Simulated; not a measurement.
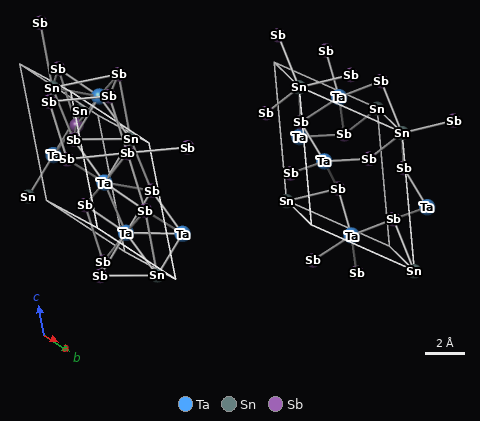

Two geometries of a crystal of Ta2SnSb4 (built on the Al2ZnS4-82 type type), drawn at one scale. One is the start of a relaxation, the other its converged end. The picture is a ball-and-stick view of the cell of the calculation, reduced to other axes, seen slightly off an axis. Lengths and directions refer to the drawn axes.

Computed with DFT, PBEsol, plane waves, PAW. Settings: plane-wave cutoff 420 eV; k-point mesh 4 × 4 × 4; occupations fermi dirac; smearing width 0.05 eV; no spin polarisation; cell and atoms relaxed; force threshold 0.01 eV/Å; at most 120 steps.

Question: Which one is relaxed?

Answer: The left one is the relaxed one. Case: shaken. The atom that moves furthest relative to the cell is the Sn atom (1.64 Å roughly along [−3 −2 −1]). By element the largest moves are Sn 1.64 Å, Ta 1.16 Å, Sb 1.10 Å. The volume changes by −23.1 %, with a 6.097 → 7.171 Å (+17.6 %), b 6.145 → 4.904 Å (−20.2 %), c 7.389 → 7.483 Å (+1.3 %), α 113.6° → 130.9°, β 114.1° → 118.6°, γ 90.3° → 70.1°. Near-neighbour distances that change, for instance: Sb–Ta 5.406 → 2.963 Å, Sb–Sn 5.350 → 2.995 Å, Sb–Ta 4.755 → 2.744 Å, Sb–Ta 5.044 → 3.120 Å. New near contacts form, among them: Sb–Sn (5.35 → 3.00 Å), Sb–Ta (4.71 → 2.98 Å), Sb–Ta (4.75 → 2.74 Å), Sb–Ta (5.04 → 3.12 Å). Near contacts open, among them: Sb–Sn (2.98 → 4.32 Å). Bond angles that change, for instance: Ta–Sb–Ta 107.3° → 178.6°, Sb–Ta–Sb 101.8° → 166.7°, Sb–Ta–Sb 116.7° → 67.2°. The space group (tolerance 0.01 Å) goes from P1 (No. 1) to Cm (No. 8). The energy falls by 4.287 eV per cell of the calculation in 30 accepted moves (36 points after the start). Largest force component: 0.8 eV/Å at the start, 0.0084 eV/Å at the end. Pressure: −1.54 GPa at the start and 0.01 GPa at the end. The line search rejected the trial steps at points 1, 16, 21, 25 of the run, counted from 0. At 2 points the geometry stayed and the basis and grid were re-selected for the new cell (energy shift of 43.1 meV per cell of the calculation at most each time).

Time and hardware: the PBEsol relaxation behind this (7 atoms in its input) took 5.6 min on 4 threads of AMD EPYC 7R43 (Zen 3), with a peak memory of 0.9 GiB. Command: `dft run input.yaml --threads 4 --pin off --max-ram 4608MiB --backend cpu --events-out ev --progress --plain --runs-dir out`. The host was shared, and the program was a development build.
